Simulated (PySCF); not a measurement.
```xyz
14

C    -1.2080   -0.6392    1.0896
C    -0.4001    0.0430    0.0224
C    -1.1571    0.8974   -0.9543
C     0.9028   -0.0991   -0.0531
C     2.1942   -0.6352    0.3936
F     2.8567   -1.3842    1.2506
C     2.2179    0.1529   -0.6551
F     2.9200    0.7532   -1.5939
H    -0.5714   -1.2301    1.7418
H    -1.9515   -1.2946    0.6371
H    -1.7362    0.0998    1.6912
H    -1.8988    0.2986   -1.4816
H    -0.4859    1.3436   -1.6822
H    -1.6832    1.6933   -0.4284
```

Geometry: GFN2-xTB.

All numbers below come from PBE0/pcSseg-1, SCF density, gas phase, non-relativistic (PySCF 2.14.0).

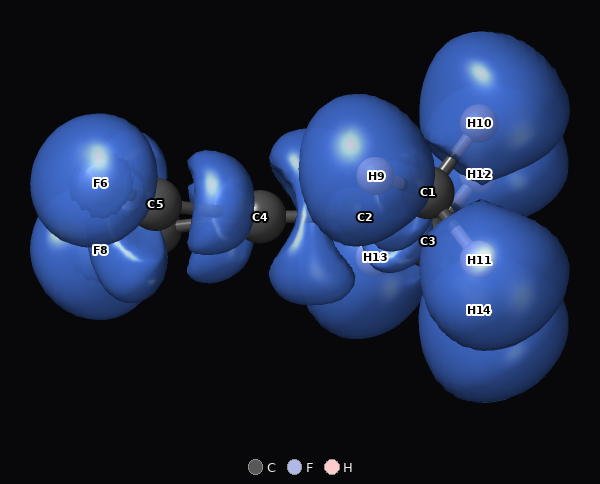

C₆H₆F₂. Isosurface of the electron localisation function at 0.75 (blue), seen from one side. Core shells and regions of very low density are left out.

Where are the electrons localised?

Answer. At this value the surface marks out six regions between bonded C–C atoms (shared pairs), six regions around hydrogen nuclei and two regions on F in which the atom's valence shell and bonds are merged.

Values along some short contacts:
C–C (1.31 Å): the ELF peaks at about 0.80 between the atoms; a multiple bond. C–F (1.32 Å): the ELF peaks at about 0.85 between the atoms: a shared but strongly polarised pair.

Time and hardware: the PBE0/pcSseg-1 NMR shielding run behind this (14 atoms in its input) took 64 s on one thread of Intel Xeon at 2.5 GHz, with a peak memory of 0.74 GiB. The host was shared, so the time is rough.
